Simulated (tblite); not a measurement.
# GFN1-xTB run of CH9AlAsN (SMILES C[AsH][AlH2-][NH3+])

Aim: the vertical ionisation energy of CH9AlAsN at GFN1-xTB, from 2 runs. 

The calculation is run with tblite 0.8.0.

34 further runs of the same task are left out: 34 set aside as unsound or not needed.

### 1 The system as given

The species is CH9AlAsN (13 atoms), meant as a singlet with charge 0. As SMILES, `C[AsH][AlH2-][NH3+]`. Geometry: a GFN2-xTB relaxation, a rough one for these elements and not checked as a minimum. This is one conformer, not always the lowest.

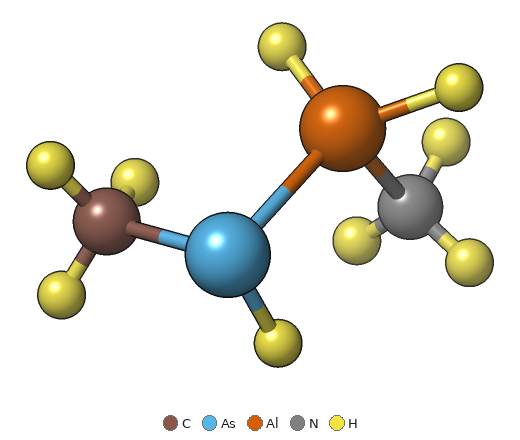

Viewed from a chosen angle; carbon brown, arsenic blue, aluminium orange, nitrogen grey, hydrogen yellow.

### 2 Energy and gradient at GFN1-xTB

input.xyz

```xyz
13

C     -1.959240     0.999800     0.011970
As    -1.095530     0.346000     1.686940
Al     1.058560     0.483960     0.554000
N      1.389800    -1.251140    -0.594920
H     -1.310700     0.913110    -0.863500
H     -2.888700     0.465350    -0.181580
H     -2.200170     2.054940     0.140280
H     -1.088940    -1.127660     1.235340
H      2.468370     0.321640     1.232710
H      1.106010     1.337460    -0.785870
H      0.689280    -1.473300    -1.298730
H      1.589020    -2.092550    -0.058790
H      2.242240    -0.977610    -1.077850
```

calc.py

```python
import json
import numpy as np
from tblite.interface import Calculator
from tblite.interface import symbols_to_numbers

symbols = list(map(str, np.loadtxt("input.xyz", skiprows=2, usecols=0, dtype=str, ndmin=1)))
numbers = np.array(symbols_to_numbers(symbols))
positions = np.loadtxt("input.xyz", skiprows=2, usecols=(1, 2, 3), ndmin=2) / 0.52917721

xtb = Calculator("GFN1-xTB", numbers, positions, charge=0, uhf=0)
xtb.set("accuracy", 0.1)
xtb.add("spin-polarization", 1.0)
sp = xtb.singlepoint()

print(f"total energy: {sp.get('energy') * 27.211386:.8f} eV")
eps = np.atleast_2d(sp.get("orbital-energies")) * 27.211386
occ = np.atleast_2d(sp.get("orbital-occupations"))
filled = occ.sum(axis=0) if eps.shape[0] == 1 else occ[0]
homo = np.nonzero(filled > 0.5)[0].max()
print(f"HOMO {eps[0, homo]:.4f} eV")
if homo + 1 < eps.shape[1]:
    print(f"LUMO {eps[0, homo + 1]:.4f} eV, gap {eps[0, homo + 1] - eps[0, homo]:.4f} eV")
mu = sp.get("dipole") * 2.541746
print(f"dipole: {np.linalg.norm(mu):.4f} D, components " + " ".join(f"{c:.4f}" for c in mu))
q = sp.get("charges")
g = sp.get("gradient")
print("atom     charge      dE/dx        dE/dy        dE/dz   (Eh/bohr)")
for i, s in enumerate(symbols):
    print(f"{s:<2}{i + 1:<3} {q[i]:9.4f} {g[i, 0]:12.7f} {g[i, 1]:12.7f} {g[i, 2]:12.7f}")
print(f"gradient norm {np.linalg.norm(g):.6f} Eh/bohr")
out = {k: np.asarray(sp.get(k)).tolist() for k in ("energy", "gradient", "charges", "dipole", "orbital-energies", "orbital-occupations")}
out.update(symbols=symbols, positions=(positions * 0.529177210903).tolist())
json.dump(out, open("results.json", "w"))
```

The run is started by

```bash
$ python calc.py
```

Log:

```text
------------------------------------------------------------
  cycle        total energy    energy error   density error
------------------------------------------------------------
      1     -13.74007685408  -1.3856932E+01   3.0935492E-01
      2     -13.56828466787   1.7179219E-01   2.1378254E-01
      3     -13.01413230161   5.5415237E-01   2.3484863E-01
      4     -13.83347980301  -8.1934750E-01   3.4972342E-02
      5     -13.84522928434  -1.1749481E-02   9.9562433E-03
      6     -13.84497443626   2.5484808E-04   7.6504809E-03
      7     -13.84562200698  -6.4757072E-04   1.0039988E-03
      8     -13.84562923054  -7.2235639E-06   2.7420546E-04
      9     -13.84562959706  -3.6651506E-07   1.2486355E-04
     10     -13.84562981334  -2.1627886E-07   1.2344209E-05
     11     -13.84562981500  -1.6584636E-09   4.8092106E-06
     12     -13.84562981524  -2.4085622E-10   1.7816504E-06
------------------------------------------------------------

 total:                                   0.048 sec
total energy: -376.75877732 eV
HOMO -9.7677 eV
LUMO -5.2720 eV, gap 4.4956 eV
dipole: 5.8680 D, components 0.6253 -4.5855 -3.6078
atom     charge      dE/dx        dE/dy        dE/dz   (Eh/bohr)
C 1     -0.1476    0.0044988    0.0001371   -0.0008132
As2      0.0707   -0.0129691    0.0068066    0.0080525
Al3      0.1942    0.0083284   -0.0029014   -0.0037475
N 4     -0.4282    0.0030709    0.0052858   -0.0002795
H 5      0.0322    0.0019413    0.0004030    0.0002532
H 6      0.0207   -0.0013804   -0.0018289    0.0007308
H 7      0.0275    0.0003299    0.0011904    0.0010373
H 8     -0.0421    0.0025916   -0.0043223   -0.0020701
H 9     -0.1880   -0.0044124   -0.0014993   -0.0029861
H 10    -0.1906   -0.0013852   -0.0038841   -0.0008218
H 11     0.2153   -0.0059828    0.0006028   -0.0040206
H 12     0.2141    0.0009562   -0.0037950    0.0060662
H 13     0.2218    0.0044126    0.0038053   -0.0014011
gradient norm 0.025696 Eh/bohr
```

Wall time 0.5 s (1 thread of Intel Xeon at 2.50GHz (Skylake/Cascade Lake), shared host).

### 3 The doublet cation

molecule.xyz

```xyz
13

C     -1.959240     0.999800     0.011970
As    -1.095530     0.346000     1.686940
Al     1.058560     0.483960     0.554000
N      1.389800    -1.251140    -0.594920
H     -1.310700     0.913110    -0.863500
H     -2.888700     0.465350    -0.181580
H     -2.200170     2.054940     0.140280
H     -1.088940    -1.127660     1.235340
H      2.468370     0.321640     1.232710
H      1.106010     1.337460    -0.785870
H      0.689280    -1.473300    -1.298730
H      1.589020    -2.092550    -0.058790
H      2.242240    -0.977610    -1.077850
```

xtb_job.py

```python
# GFN1-xTB energy and gradient
import json
import numpy as np
from tblite.interface import Calculator
from tblite.interface import symbols_to_numbers

symbols = list(map(str, np.loadtxt("molecule.xyz", skiprows=2, usecols=0, dtype=str, ndmin=1)))
numbers = np.array(symbols_to_numbers(symbols))
positions = np.loadtxt("molecule.xyz", skiprows=2, usecols=(1, 2, 3), ndmin=2) / 0.5291772

calculator = Calculator("GFN1-xTB", numbers, positions, charge=1, uhf=1)
calculator.set("accuracy", 0.1)
calculator.add("spin-polarization", 1.0)
result = calculator.singlepoint()

print(f"total energy: {result.get('energy') * 27.211386:.8f} eV")
eps = np.atleast_2d(result.get("orbital-energies")) * 27.211386
occ = np.atleast_2d(result.get("orbital-occupations"))
filled = occ.sum(axis=0) if eps.shape[0] == 1 else occ[0]
homo = np.nonzero(filled > 0.5)[0].max()
print(f"HOMO {eps[0, homo]:.4f} eV")
if homo + 1 < eps.shape[1]:
    print(f"LUMO {eps[0, homo + 1]:.4f} eV, gap {eps[0, homo + 1] - eps[0, homo]:.4f} eV")
mu = result.get("dipole") * 2.541746
print(f"Dipole moment: {np.linalg.norm(mu):.4f} D, components " + " ".join(f"{c:.4f}" for c in mu))
q = result.get("charges")
g = result.get("gradient")
print("atom     charge      dE/dx        dE/dy        dE/dz   (Eh/bohr)")
for i, s in enumerate(symbols):
    print(f"{s:<2}{i + 1:<3} {q[i]:9.4f} {g[i, 0]:12.7f} {g[i, 1]:12.7f} {g[i, 2]:12.7f}")
print(f"gradient norm {np.linalg.norm(g):.6f} Eh/bohr")
out = {k: np.asarray(result.get(k)).tolist() for k in ("energy", "gradient", "charges", "dipole", "orbital-energies", "orbital-occupations")}
out.update(symbols=symbols, positions=(positions * 0.529177210903).tolist())
json.dump(out, open("results.json", "w"))
```

The run is started by

```bash
$ python xtb_job.py
```

Log:

```text
------------------------------------------------------------
  cycle        total energy    energy error   density error
------------------------------------------------------------
      1     -13.15961572566  -1.3276471E+01   3.4121105E-01
      2     -12.37755380690   7.8206192E-01   3.0848452E-01
      3     -12.16941463745   2.0813917E-01   2.7090573E-01
      4     -13.29963758107  -1.1302229E+00   9.3700851E-02
      5     -13.35203852953  -5.2400948E-02   5.8630462E-02
      6     -13.37058126293  -1.8542733E-02   2.7869088E-02
      7     -13.37486154256  -4.2802796E-03   1.1245333E-02
      8     -13.37593731017  -1.0757676E-03   4.0053018E-03
      9     -13.37600945610  -7.2145927E-05   1.6820512E-03
     10     -13.37601872850  -9.2724037E-06   1.3292242E-03
     11     -13.37603164018  -1.2911673E-05   4.3674294E-04
     12     -13.37603312993  -1.4897560E-06   1.3855931E-04
     13     -13.37603325510  -1.2516552E-07   5.4800127E-05
     14     -13.37603327450  -1.9400709E-08   1.8364431E-05
     15     -13.37603327559  -1.0920616E-09   1.0814672E-05
     16     -13.37603327657  -9.7393560E-10   2.8366746E-06
     17     -13.37603327664  -7.6221696E-11   5.5927127E-07
------------------------------------------------------------

 total:                                   0.079 sec
total energy: -363.98040464 eV
HOMO -16.2175 eV
LUMO -11.6191 eV, gap 4.5984 eV
Dipole moment: 2.8835 D, components 0.1852 -2.8622 0.2967
atom     charge      dE/dx        dE/dy        dE/dz   (Eh/bohr)
C 1     -0.0935    0.0020106    0.0000106   -0.0113157
As2      0.1744   -0.0017298    0.0095429    0.0180694
Al3      0.4396   -0.0238848   -0.0015296    0.0198259
N 4     -0.4510    0.0089769   -0.0052304   -0.0098582
H 5      0.0752    0.0005827    0.0022680   -0.0011260
H 6      0.0929   -0.0001487   -0.0001881    0.0006852
H 7      0.0908    0.0008133   -0.0005431    0.0010716
H 8      0.0658    0.0018929   -0.0104579   -0.0055687
H 9     -0.0524    0.0090966   -0.0006237   -0.0096282
H 10    -0.0982    0.0080413   -0.0019145   -0.0097181
H 11     0.2462   -0.0061392    0.0032732   -0.0008773
H 12     0.2504   -0.0005711   -0.0000383    0.0067362
H 13     0.2597    0.0010592    0.0054309    0.0017038
gradient norm 0.048415 Eh/bohr
```

Wall time 0.61 s (1 thread of Intel Xeon at 2.50GHz (Skylake/Cascade Lake), shared host).

### 4 Summary of results

At GFN1-xTB:

```
                                             quantity         value
                       singlet CH9AlAsN: total energy  -13.84563 Eh
                      singlet CH9AlAsN: dipole moment        5.87 D
                        singlet CH9AlAsN: HOMO energy      -9.77 eV
                        singlet CH9AlAsN: LUMO energy      -5.27 eV
                      singlet CH9AlAsN: HOMO–LUMO gap       4.50 eV
           singlet CH9AlAsN: largest force on an atom    0.859 eV/Å
                         doublet cation: total energy  -13.37603 Eh
doublet cation: HOMO energy (as the program lists it)     -16.22 eV
doublet cation: LUMO energy (as the program lists it)     -11.62 eV
             doublet cation: largest force on an atom    1.598 eV/Å
   vertical ionisation energy (to the doublet cation)     12.778 eV
```

In words: The vertical ionisation energy comes to 12.78 eV (295 kcal/mol). The largest force (singlet CH9AlAsN) is 0.86 eV/Å: the shape isn't a stationary point for this species at this level. No empirical shift is applied, and without it xTB methods put this difference several eV too high. Mulliken charges (doublet cation) run from -0.45 on N4 to +0.44 on Al3.
